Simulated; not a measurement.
# Lu2AlSiGe: a short molecular-dynamics run

A trajectory of Lu2AlSiGe, a defect cell with 5 atoms that was not relaxed first: 60 steps of 1 fs under a Nosé-Hoover thermostat at 900 K.

Program: an electronic-structure code. Level of theory: DFT PBE, plane waves, PAW, scalar-relativistic, no spin polarisation. These are calculated values, not measurements.

### Step 1. The structure to begin with

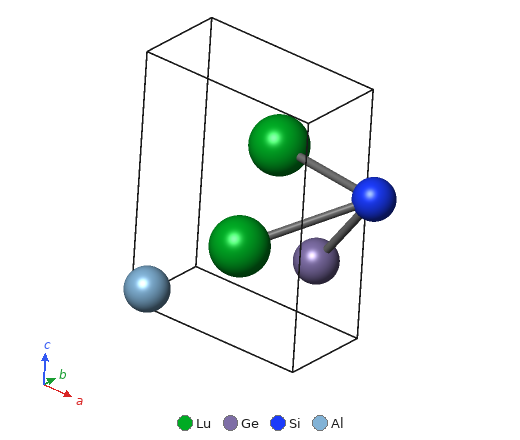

The starting structure, seen slightly off an axis (lutetium green, germanium purple, silicon blue, aluminium light blue). Each atom of the cell is drawn once.

Coordinates:

```xyz
5
Lattice="0.0123 0.1062 4.0624 4.3702 -2.7773 1.9690 4.4570 2.9245 -1.9432" Properties=species:S:1:pos:R:3 pbc="T T T"
Lu    6.1588   -0.0626    2.3162
Lu    2.6394    0.1286    1.9967
Ge    4.3585   -1.0902    4.1338
Si    4.2780    1.5615    0.2781
Al    4.5551   -2.6026    2.1276
```

### Step 2. Molecular dynamics

The input, input.yaml:

```yaml
crystal:
  lattice:
    - [0.012267, 0.106154, 4.062361]
    - [4.370168, -2.777251, 1.96897]
    - [4.456993, 2.924541, -1.943168]
  atoms:
    - { symbol: Lu, position: [0.528345, 0.736185, 0.658532] }
    - { symbol: Lu, position: [0.495047, 0.292635, 0.303891] }
    - { symbol: Ge, position: [0.803583, 0.713748, 0.27585] }
    - { symbol: Si, position: [0.31156, 0.226074, 0.737317] }
    - { symbol: Al, position: [0.066721, 0.991712, 0.04944] }
kpoints:
  mp_grid: { grid: [4, 3, 3] }
magnetization:
  spin_polarized: false
scf:
  occupations: { method: fermi_dirac, width: 0.05 }
hamiltonian:
  pseudopotentials: { kind: paw }
  xc: pbe
basis:
  ecutwfc: 420
md:
  timestep: 1.0
  n_steps: 60
  ensemble: nvt_nose_hoover
  temperature: 900.0
  initial_velocities: maxwell_boltzmann
  seed: 276351
```

Started as:

```sh
dft run input.yaml --threads 2 --pin off --max-ram 2560MiB --backend cpu --events-out ev --progress --plain --runs-dir out
```

Standard output (excerpt; [...] marks lines left out):

```text
Warning: md: disabling space-group detection — thermal motion breaks the input geometry's symmetry, so no spatial operation reduces the k-mesh or symmetrises the density; time reversal is kept, so that k and −k are solved as one point where they differ and the mesh holds both, and exact [...]
Warning: RAYON_NUM_THREADS=2 ignored (pool sized by the plan → 2); use --threads N
[...]
Pseudopotentials: kind: paw
Pseudopotential: Lu, paw, valence charge 25, recommended cutoff 420 eV (normal), Lu.paw
Pseudopotential: Ge, paw, valence charge 14, recommended cutoff 420 eV (normal), Ge.paw
Pseudopotential: Si, paw, valence charge 4, recommended cutoff 420 eV (normal), Si.paw
Pseudopotential: Al, paw, valence charge 3, recommended cutoff 420 eV (normal), Al.paw
Functional definition: PBE
[...]
Crystal: 5 atoms, lattice volume = 104.033 Å³
Basis set: ecut = 420 eV, 2029 PW (Γ), exchange–correlation on 60×80×80 points (8 copies of the dense FFT grid, shifted against one another)
Bands: 43, of which v1, the nominal top of the filled ones, is band 36 counted from 1 (35 counted from 0)
Symmetry: 1 space group operations
k-points: 19 of 36 (time reversal used)
[...]
SCF iter   1: F=—  HF=-34935.385103 eV  |F-HF|=—  |Δ(HF+E_count)|=         —  Δρ=2.76e-3  dr2=1.11e-2  ethr=1.77e-3  ⟨swp⟩=8.4  Hψ=3918  notcnv=0
[...]
md step     0: t =     0.00 fs  T =   900.0 K  F+E_penalty+E_count = -34935.37964177 eV  E_kin = 0.465336 eV  conserved = -34934.91430577 eV  (11 SCF iters)
[...]
md step     1: t =     1.00 fs  T =   938.0 K  F+E_penalty+E_count = -34935.39928248 eV  E_kin = 0.484966 eV  conserved = -34934.91431602 eV  (9 SCF iters)
[...]
SCF iter   8: F=—  HF=-34935.418948 eV  |F-HF|=—  |Δ(HF+E_count)|=  5.82e-11  Δρ=1.38e-6  dr2=2.25e-9  ethr=7.04e-12  ⟨swp⟩=7.0  Hψ=4745  notcnv=0
```

### Step 3. More of the same log

Output, continued (excerpt; [...] marks lines left out):

```text
SCF iter   9: F=—  HF=-34935.418948 eV  |F-HF|=—  |Δ(HF+E_count)|=  6.26e-10  Δρ=1.36e-6  dr2=1.80e-9  ethr=3.16e-12  ⟨swp⟩=7.0  Hψ=4167  notcnv=0
[...]
md step     2: t =     2.00 fs  T =   976.0 K  F+E_penalty+E_count = -34935.41894820 eV  E_kin = 0.504617 eV  conserved = -34934.91432555 eV  (10 SCF iters)
[...]
md step    16: t =    16.00 fs  T =  1365.5 K  F+E_penalty+E_count = -34935.62402854 eV  E_kin = 0.706035 eV  conserved = -34934.91440770 eV  (3 SCF iters)
[...]
md step    30: t =    30.00 fs  T =  1253.1 K  F+E_penalty+E_count = -34935.58249918 eV  E_kin = 0.647909 eV  conserved = -34934.91433741 eV  (8 SCF iters)
[...]
md step    44: t =    44.00 fs  T =  1115.3 K  F+E_penalty+E_count = -34935.53505815 eV  E_kin = 0.576649 eV  conserved = -34934.91421164 eV  (3 SCF iters)
[...]
md step    59: t =    59.00 fs  T =  1437.8 K  F+E_penalty+E_count = -34935.74172187 eV  E_kin = 0.743409 eV  conserved = -34934.91443874 eV  (2 SCF iters)
[...]
md step    60: t =    60.00 fs  T =  1448.8 K  F+E_penalty+E_count = -34935.75107895 eV  E_kin = 0.749076 eV  conserved = -34934.91444810 eV  (9 SCF iters)
SCF converged after 9 iterations
Free energy (F): -34935.751079 eV
[...]
E sigma→0 (E₀):  -34935.744119 eV
Entropy (-TS):   -0.013920 eV (-2.784 meV/atom)
Fermi energy:    12.278337 eV
[...]
--- Forces (eV/Å), atoms counted from 1 ---
  atom   1  Lu     1.28067020    -0.20231282    -0.22771931
  atom   2  Lu    -0.16572923     0.68638177    -0.36437196
  atom   3  Ge     0.58744893    -1.22267219     0.00870920
  atom   4  Si    -1.20524162     0.31627817     0.30372766
  atom   5  Al    -0.49713412     0.42232215     0.27965602
[...]
--- MD trajectory: 60 steps, t = 0.0 → 60.0 fs ---
  final state: T = 1448.8 K   F+E_penalty+E_count = -34935.75107895 eV   E_kin = 0.749076 eV
  conserved energy: peak-to-peak 2.424e-4 eV (4.847e-5 eV/atom) over 60.0 fs
```

It took 3.1 min on 2 threads of Arm Neoverse V1, shared host; peak memory 0.44 GiB.

### Step 4. The trajectory

The trajectory, every 5 steps (energies from step 0); msd is the mean square displacement from the start, the centre of mass held:

```
time (fs)  T (K)  potential energy change (meV/atom)  conserved energy change (meV/atom)  msd Si (Å²)  msd Al (Å²)  msd Ge (Å²)  msd Lu (Å²)
      0.0    900                                 0.0                                0.00        0.000        0.000        0.000        0.000
      5.0   1087                               -19.4                               -0.01        0.004        0.001        0.001        0.000
     10.0   1247                               -36.1                               -0.02        0.017        0.003        0.003        0.001
     15.0   1353                               -47.4                               -0.02        0.043        0.006        0.008        0.002
     20.0   1387                               -51.7                               -0.02        0.080        0.008        0.014        0.003
     25.0   1347                               -48.8                               -0.02        0.126        0.011        0.021        0.006
     30.0   1253                               -40.6                               -0.01        0.176        0.016        0.028        0.009
     35.0   1151                               -31.7                                0.01        0.222        0.022        0.034        0.013
     40.0   1098                               -27.8                                0.02        0.257        0.033        0.038        0.018
     45.0   1128                               -32.8                                0.02        0.278        0.047        0.040        0.024
     50.0   1234                               -46.0                                0.00        0.281        0.065        0.038        0.031
     55.0   1363                               -62.0                               -0.02        0.270        0.088        0.035        0.039
     60.0   1449                               -74.3                               -0.03        0.247        0.114        0.031        0.048
```

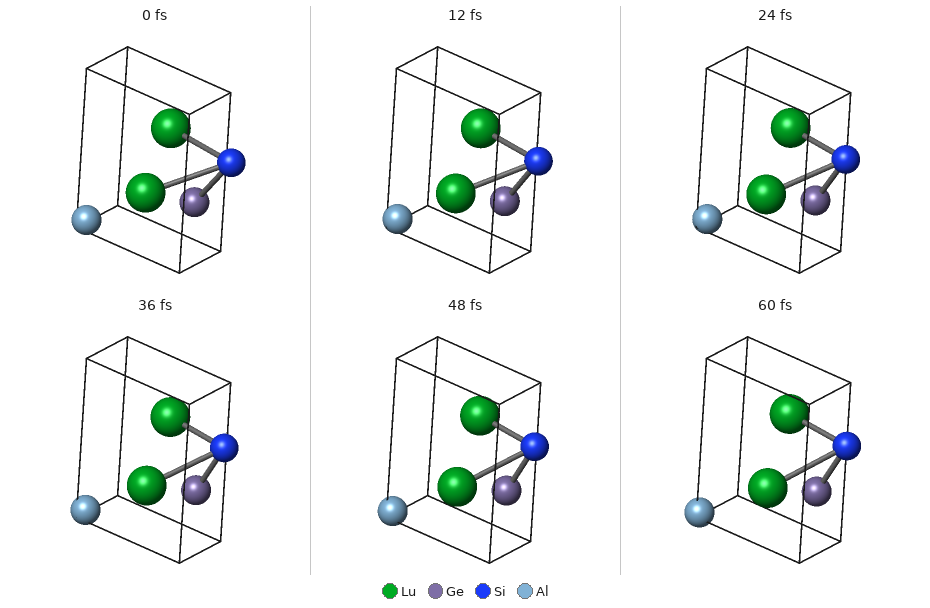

The system at six times, viewed slightly off an axis. Each atom of the cell is drawn once. Atoms are followed across the cell's faces. Sticks are the contacts of the first frame, kept unless stretched by 40 %.

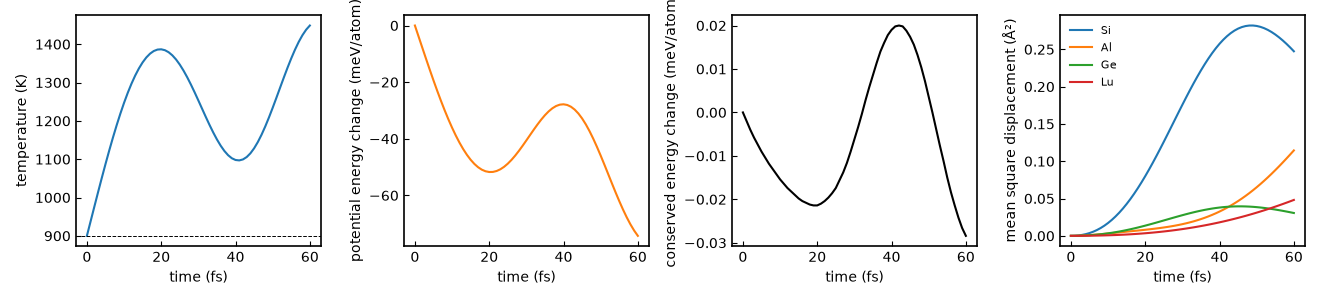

Time series of the run, each on its own scale. The dashed line is the set temperature.

### Step 5. Positions and forces

Extended XYZ, with forces in eV/Å:

```xyz
5
Lattice="0.012 0.106 4.062 4.370 -2.777 1.969 4.457 2.925 -1.943" Properties=species:S:1:pos:R:3:forces:R:3 pbc="T T T" time_fs=8.0 T=1188 dE=-0.1496
Lu    6.145   -0.054    2.312    0.746    1.839   -1.151
Lu    2.640    0.108    2.011   -0.748   -0.380    1.209
Ge    4.352   -1.046    4.124   -0.314    0.275    0.475
Si    4.338    1.503    0.219    0.728   -0.511   -0.139
Al    4.595   -2.589    2.148   -0.411   -1.224   -0.394
5
Lattice="0.012 0.106 4.062 4.370 -2.777 1.969 4.457 2.925 -1.943" Properties=species:S:1:pos:R:3:forces:R:3 pbc="T T T" time_fs=15.0 T=1353 dE=-0.2371
Lu    6.135   -0.041    2.306    1.192    1.585   -1.242
Lu    2.639    0.090    2.027   -0.747   -0.137    1.022
Ge    4.343   -1.005    4.119   -0.215   -0.234    0.568
Si    4.403    1.443    0.164    0.254   -0.136    0.263
Al    4.623   -2.600    2.159   -0.485   -1.079   -0.610
5
Lattice="0.012 0.106 4.062 4.370 -2.777 1.969 4.457 2.925 -1.943" Properties=species:S:1:pos:R:3:forces:R:3 pbc="T T T" time_fs=22.0 T=1379 dE=-0.2569
Lu    6.128   -0.023    2.296    1.521    1.248   -1.326
Lu    2.636    0.071    2.045   -0.727    0.071    0.802
Ge    4.333   -0.966    4.117   -0.112   -0.868    0.596
Si    4.473    1.381    0.115   -0.156    0.364    0.634
Al    4.642   -2.629    2.160   -0.527   -0.814   -0.706
5
Lattice="0.012 0.106 4.062 4.370 -2.777 1.969 4.457 2.925 -1.943" Properties=species:S:1:pos:R:3:forces:R:3 pbc="T T T" time_fs=30.0 T=1253 dE=-0.2029
Lu    6.125    0.001    2.280    1.758    0.797   -1.367
Lu    2.630    0.049    2.069   -0.705    0.253    0.520
Ge    4.322   -0.929    4.120   -0.002   -1.642    0.566
Si    4.549    1.318    0.071   -0.512    1.057    0.979
Al    4.652   -2.679    2.146   -0.539   -0.465   -0.699
5
Lattice="0.012 0.106 4.062 4.370 -2.777 1.969 4.457 2.925 -1.943" Properties=species:S:1:pos:R:3:forces:R:3 pbc="T T T" time_fs=38.0 T=1110 dE=-0.1421
Lu    6.128    0.027    2.259    1.844    0.368   -1.294
Lu    2.621    0.029    2.095   -0.665    0.391    0.239
Ge    4.310   -0.905    4.128    0.108   -2.183    0.482
Si    4.614    1.279    0.049   -0.761    1.577    1.174
Al    4.650   -2.740    2.116   -0.525   -0.154   -0.601
5
Lattice="0.012 0.106 4.062 4.370 -2.777 1.969 4.457 2.925 -1.943" Properties=species:S:1:pos:R:3:forces:R:3 pbc="T T T" time_fs=45.0 T=1128 dE=-0.1642
Lu    6.137    0.051    2.238    1.766    0.086   -1.087
Lu    2.612    0.012    2.117   -0.576    0.493    0.018
Ge    4.300   -0.900    4.138    0.239   -2.226    0.361
Si    4.656    1.273    0.051   -0.924    1.594    1.158
Al    4.639   -2.796    2.079   -0.504    0.054   -0.451
5
Lattice="0.012 0.106 4.062 4.370 -2.777 1.969 4.457 2.925 -1.943" Properties=species:S:1:pos:R:3:forces:R:3 pbc="T T T" time_fs=52.0 T=1287 dE=-0.2621
Lu    6.149    0.075    2.214    1.565   -0.089   -0.733
Lu    2.601   -0.003    2.140   -0.415    0.583   -0.176
Ge    4.293   -0.909    4.150    0.404   -1.864    0.206
Si    4.682    1.292    0.072   -1.062    1.158    0.908
Al    4.619   -2.850    2.034   -0.492    0.213   -0.205
5
Lattice="0.012 0.106 4.062 4.370 -2.777 1.969 4.457 2.925 -1.943" Properties=species:S:1:pos:R:3:forces:R:3 pbc="T T T" time_fs=60.0 T=1449 dE=-0.3714
Lu    6.169    0.101    2.185    1.281   -0.202   -0.228
Lu    2.588   -0.018    2.164   -0.166    0.686   -0.364
Ge    4.287   -0.934    4.165    0.587   -1.223    0.009
Si    4.690    1.337    0.113   -1.205    0.316    0.304
Al    4.585   -2.906    1.981   -0.497    0.422    0.280
```

### Step 6. What came out

| quantity | value |
| --- | --- |
| length | 60 steps of 1 fs |
| temperature, first and last step | 900 and 1449 K |
| temperature, second half | mean 1223 K, from 1097 to 1449 K |
| potential energy, second half | -43 meV/atom from the start |
| largest change of the conserved energy | 0.03 meV/atom |
| mean square displacement, second half | Si 0.253, Al 0.053, Ge 0.036, Lu 0.026 Å² |

What this shows: Against a set 900 K the second half averages 1223 K, going from 1253 to 1449 K over that half; the potential energy of that half lies 43 meV/atom under the start, so the atoms have moved to lower-lying arrangements, and the energy set free heats the cell. The conserved energy strays from its start by at most 0.03 meV/atom, under 0.1 % of the mean kinetic energy, so a step of 1 fs is short enough over this time. No atom gets farther than 0.53 Å from its start, with the drift of the whole removed, against a typical distance of 2.6 Å between sites at the start. 60 fs on 5 atoms is far too short and small for converged averages. The k-mesh is coarse for this cell.
